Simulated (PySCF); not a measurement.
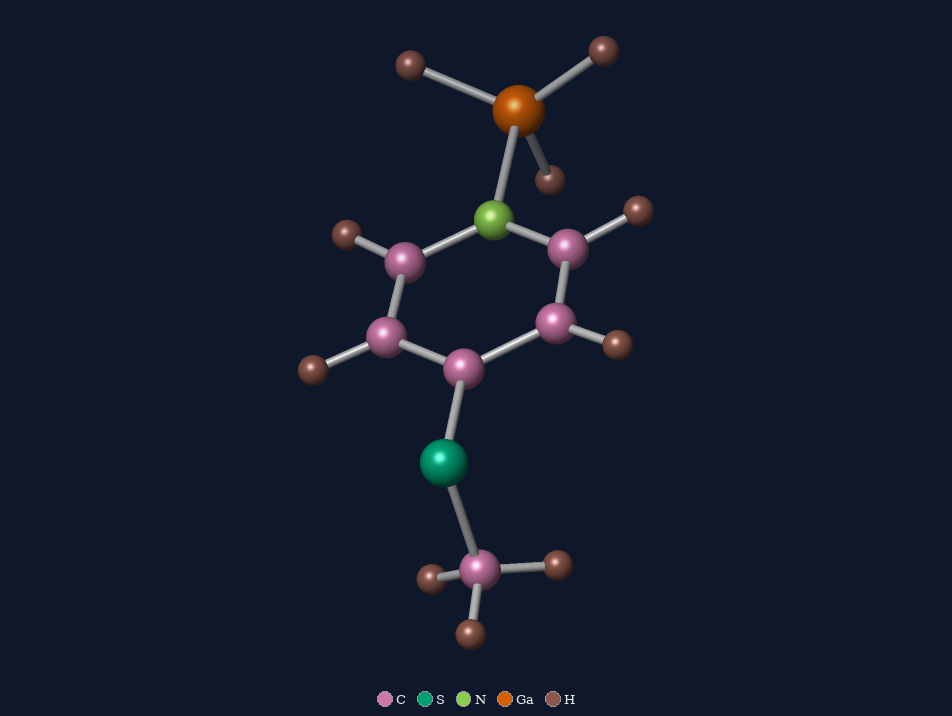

Computed geometry: PBE0-D3(BJ)/def2-SVP optimisation. No frequency run is at hand to confirm it as a minimum.

Draw it as a skeletal formula.

SMILES: CSc1cc[n+]([GaH3-])cc1

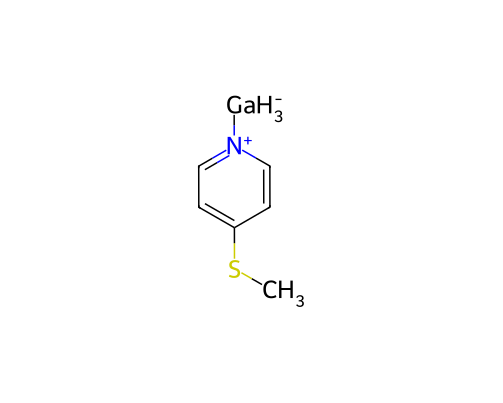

The PBE0-D3(BJ)/def2-SVP geometry optimisation behind this (19 atoms in its input) took 4.8 min (wall time) on one thread of Arm Neoverse V1, with a peak memory of 0.95 GiB. The host was shared with other jobs, which can slow a run.
